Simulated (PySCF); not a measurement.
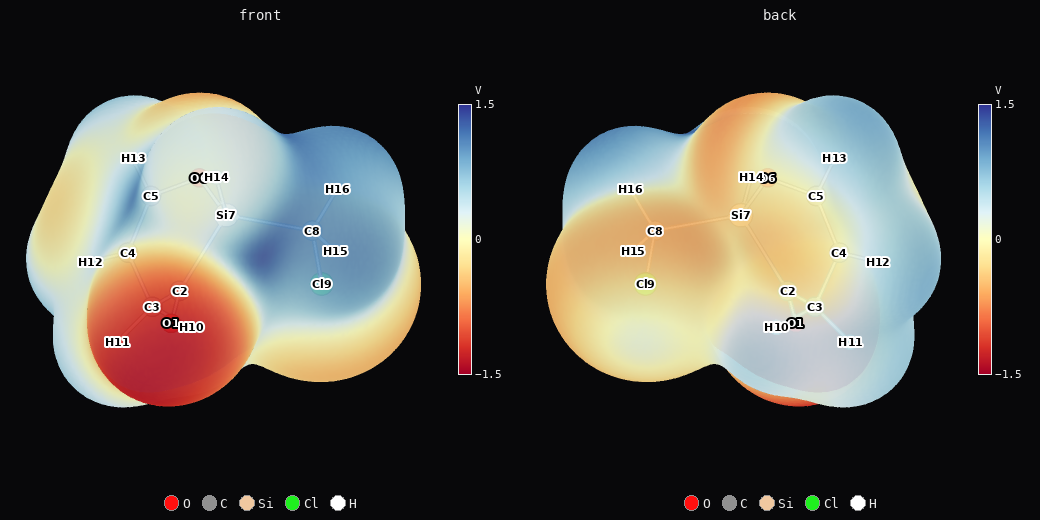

C5H7ClO2Si. The electrostatic potential painted on the density surface at 0.001 e/bohr³, seen from the front and from behind; the colour scale runs from red (negative) to blue (positive).

Geometry: GFN2-xTB.

Computed with PBE0/pcSseg-1, SCF density, gas phase, non-relativistic (PySCF).

The calculation's input:

```
{"job": {"kind": "nmr", "xc": "PBE0", "basis": "pcSseg-1"}, "charge": 0, "multiplicity": 1}
O     -0.463697    -2.190766     1.333751
C     -0.415295    -1.156767     0.711068
C     -1.531461    -0.742769    -0.226875
C     -1.869820     0.717293    -0.198478
C     -1.005831     1.693659     0.027836
O      0.316659     1.520967     0.293953
Si     1.011400     0.128728     0.788038
C      2.407736    -0.304993    -0.443573
Cl     1.705909    -0.719998    -2.032870
H     -1.163722    -0.996191    -1.230850
H     -2.418151    -1.351987    -0.038039
H     -2.893998     0.976443    -0.413871
H     -1.284733     2.737814     0.014632
H      1.526084     0.330143     2.136888
H      2.989629    -1.164164    -0.122435
H      3.081693     0.531531    -0.610585
```

Command:

```sh
OMP_NUM_THREADS=1 python probes_run.py task.json out
```

**Which sites attract a positive test charge, and which a negative one?**

A positive charge is drawn to the negative regions and a negative charge to the positive ones. The most negative region (about −1.4 V) lies over O1, the most positive (about +1.2 V) over Si7. Cl9 shows a σ-hole: about +0.2 V at the tip opposite its bond, against about −0.4 V on its flanks. O1 is a likely acceptor of a hydrogen bond.

**How polar is the molecule by this calculation?**

Its dipole moment is 1.83 D.

Run time: the PBE0/pcSseg-1 NMR shielding run behind this (16 atoms in its input) took 82 s of wall time on one thread of Arm Neoverse N1, with a peak memory of 0.91 GiB. The host was shared, so the time is rough.
